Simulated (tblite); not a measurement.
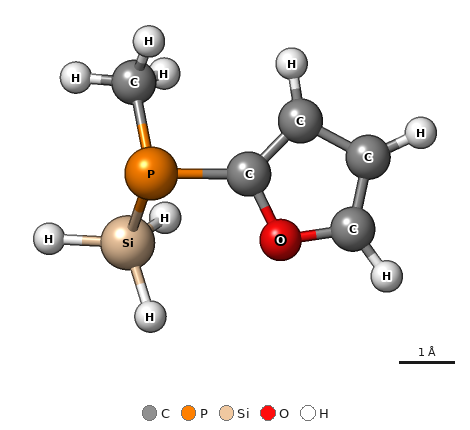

The structure as given in the input (ball-and-stick view, seen at a tilt). Bond lengths as drawn: C–C 1.36 to 1.41 Å, C–H 1.07 to 1.09 Å, C–O 1.34 to 1.35 Å, C–P 1.80 to 1.85 Å, H–Si 1.46 to 1.47 Å and P–Si 2.25 Å.

**Run report: C5H9OPSi, frequency calculation**

- system: C5H9OPSi
- method: GFN2-xTB harmonic vibrations, gas phase (tblite 0.8.0)

### Input
```
{"job": {"kind": "ir", "xc": "GFN2-xTB", "basis": "xTB"}, "charge": 0, "multiplicity": 1}
C     -1.583267     1.377370    -0.947980
P     -1.108938     0.789147     0.742763
Si    -2.009045    -1.270327     0.711989
C      0.587814     0.302480     0.390161
C      1.501568     0.659672    -0.564228
C      2.700540    -0.011983    -0.227443
C      2.435680    -0.712902     0.906133
O      1.161305    -0.525598     1.292248
H     -1.115562     2.343312    -1.131181
H     -2.663041     1.505460    -0.974212
H     -1.277825     0.671151    -1.717429
H     -1.536412    -1.967004     1.904205
H     -1.648552    -2.036500    -0.487659
H     -3.461507    -1.088123     0.741964
H      1.341429     1.310270    -1.399589
H      3.629282     0.026352    -0.759714
H      3.039535    -1.360745     1.510063
```

The first line tells a small driver script what to run in tblite; the rest is the geometry in Å.

Machine: 1 CPU thread, shared host.

Launch command:
```bash
OMP_NUM_THREADS=1 python <driver script> task.json out
```

### Log
```
mode    cm-1     km/mol
  1      31.8      0.29
  2      76.1      0.18
  3      89.9      0.10
  4     147.9      0.73
  5     169.7      0.26
  6     201.5      0.29
  7     240.3      1.23
  8     292.5      3.25
  9     423.1     20.02
 10     476.5     19.45
 11     503.5     19.78
 12     506.8     18.35
 13     581.6      0.51
 14     616.3      2.84
 15     732.1     75.51
 16     742.8    506.71
 17     756.5     30.51
 18     758.4    145.68
 19     788.1    145.83
 20     805.7      7.29
 21     839.3      2.03
 22     856.3      1.21
 23     880.6     22.26
 24     891.0      3.87
 25     913.0      0.56
 26    1040.2     24.81
 27    1090.0      1.77
 28    1111.0      8.37
 29    1172.4     22.41
 30    1214.8      0.72
 31    1315.8      0.53
 32    1357.8      3.42
 33    1443.0     14.73
 34    1447.9     11.55
 35    1459.1      7.94
 36    1552.3      1.10
 37    2213.4    221.17
 38    2252.4    215.20
 39    2295.3    223.86
 40    2997.1      5.82
 41    3004.4      4.60
 42    3021.5      9.60
 43    3164.9      4.63
 44    3176.4     24.24
 45    3185.5     16.61
```

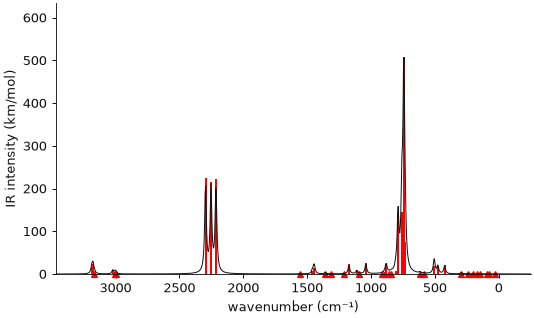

Harmonic infrared spectrum, unscaled: sticks (degenerate modes added up, dark ones marked on the axis) with a Lorentzian envelope of 16 cm⁻¹ full width, scaled to the tallest stick. 45 modes from 32 to 3186 cm⁻¹, none imaginary. The strongest line is at 743 cm⁻¹ (507 km/mol).

### Key numbers

| quantity | value |
| --- | --- |
| outcome | converged |
| total energy | −642.0475 eV |
| zero-point energy | 75.5330 kcal/mol |
| wall time | 0.53 s |
| peak memory | 0.18 GiB |

Hardware: one thread of Arm Neoverse V2. The machine was shared with other jobs.
